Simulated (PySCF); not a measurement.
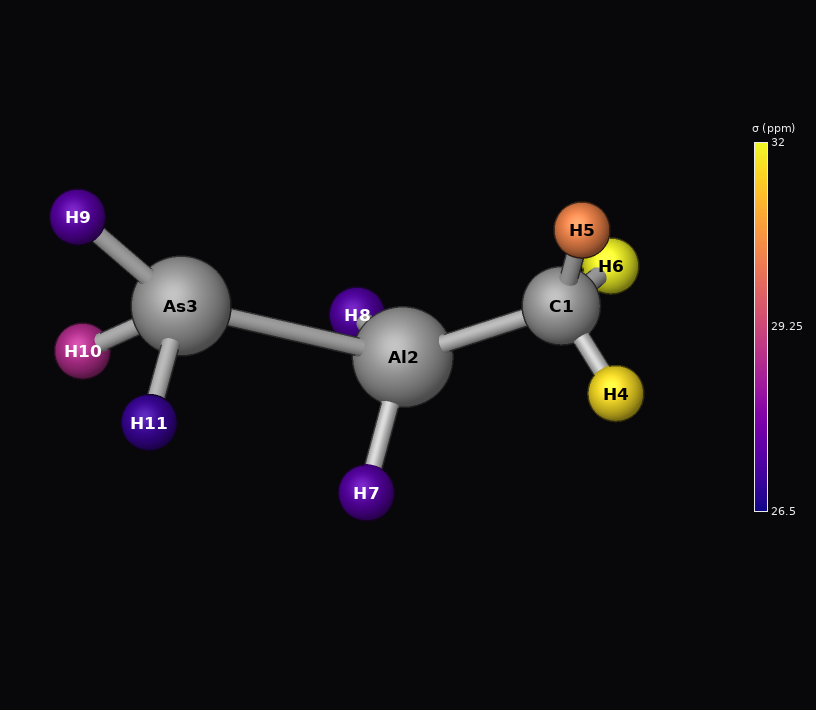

Atoms are coloured by their isotropic NMR shieldings (H only, the others grey). Geometry: a frame of a GFN2-xTB molecular-dynamics simulation, not a minimum. Level of theory: GIAO PBE0/pcSseg-1 NMR shielding, non-relativistic, gas phase (PySCF 2.14.0).

List the isotropic NMR shieldings of the H atoms.

| atom | σ (ppm) |
| --- | --- |
| H4 | 31.64 |
| H5 | 30.38 |
| H6 | 31.93 |
| H7 | 27.33 |
| H8 | 27.26 |
| H9 | 27.36 |
| H10 | 28.77 |
| H11 | 26.96 |

The PBE0/pcSseg-1 NMR shielding run behind this (11 atoms in its input) took 7.6 s of wall time on one thread of Arm Neoverse V1, with a peak memory of 0.54 GiB. The host was shared with other jobs, which can slow a run.
